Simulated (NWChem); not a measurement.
**Run report: C₂F₂ (charge +1), single-point calculation**

- system: C₂F₂, charge +1, multiplicity 2
- method: M06-2X/cc-pVTZ, UKS (NWChem 7.3.0)

The geometry is that of the parent species in another charge or spin state. The geometry comes from this level: PBE0-D4/def2-TZVP.

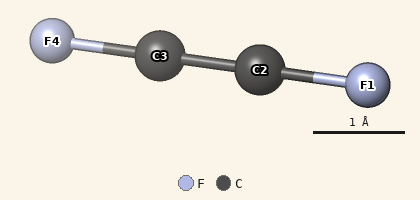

Fig. 1: The structure (ball-and-stick view, seen at a tilt; atoms are numbered from 1 in the order of the input). Bond lengths as drawn: C–C 1.18 Å and C–F 1.28 Å.

## Input file
```python
from ase import Atoms
from ase.calculators.nwchem import NWChem

molecule = Atoms(['F', 'C', 'C', 'F'], positions=[
    [-0.136400, 0.128000, 1.852800],
    [-0.033700, 0.030200, 0.583200],
    [0.061400, -0.060400, -0.593400],
    [0.164100, -0.158200, -1.863000],
])

calc = NWChem(
    label='mol',
    theory='dft',
    memory='2200 mb',
    basis='cc-pVTZ',
    basispar='spherical bse',
    charge=1,
    dft={'xc': 'm06-2x', 'mult': '2', 'grid': 'fine', 'convergence': 'energy 1e-08', 'iterations': '100', 'mulliken': None},
    task='energy',
)
molecule.calc = calc

print("Total energy (eV):", round(molecule.get_potential_energy(), 6))
```

## File mol.nwi
```
title "mol"

permanent_dir mol

scratch_dir mol

start mol

geometry units angstrom nocenter noautosym noautoz
  F  -1.3639999999999999e-01 1.2800000000000000e-01 1.8528000000000000e+00
  C  -3.3700000000000001e-02 3.0200000000000001e-02 5.8320000000000005e-01
  C  6.1400000000000003e-02 -6.0400000000000002e-02 -5.9340000000000004e-01
  F  1.6410000000000000e-01 -1.5820000000000001e-01 -1.8630000000000000e+00
end

charge 1

memory 2200 mb

basis spherical bse noprint
   * library cc-pVTZ
end

dft
  xc m06-2x
  mult 2
  grid fine
  convergence energy 1e-08
  iterations 100
  mulliken
end

task dft energy
```

Run on 1 thread of Intel Xeon (Sapphire Rapids), 16 GiB of memory available, shared host.

Command:
```bash
export ASE_NWCHEM_COMMAND="nwchem PREFIX.nwi > PREFIX.nwo"
python run.py
```

## The program's output
```
Total energy (eV): -7492.59413
```

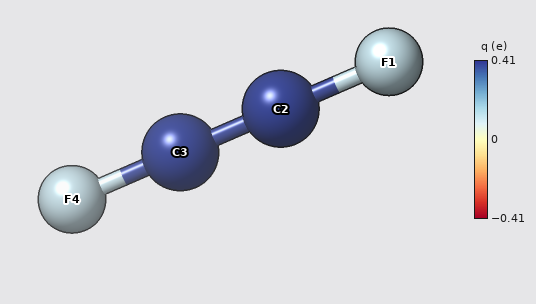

Fig. 2: Mulliken charges, as the colour of each atom (ball-and-stick view, seen at an oblique angle; atoms are numbered from 1 in the order of the input). By element: F +0.11 and C +0.39 e.

## Results in brief

```json
{"quantity": "outcome", "value": "converged"}
{"quantity": "total energy", "value": "−275.347758 hartree"}
{"quantity": "basis functions", "value": "120"}
{"quantity": "⟨S²⟩", "value": "0.753"}
{"quantity": "wall time", "value": "28 s"}
{"quantity": "peak memory", "value": "0.12 GiB"}
```
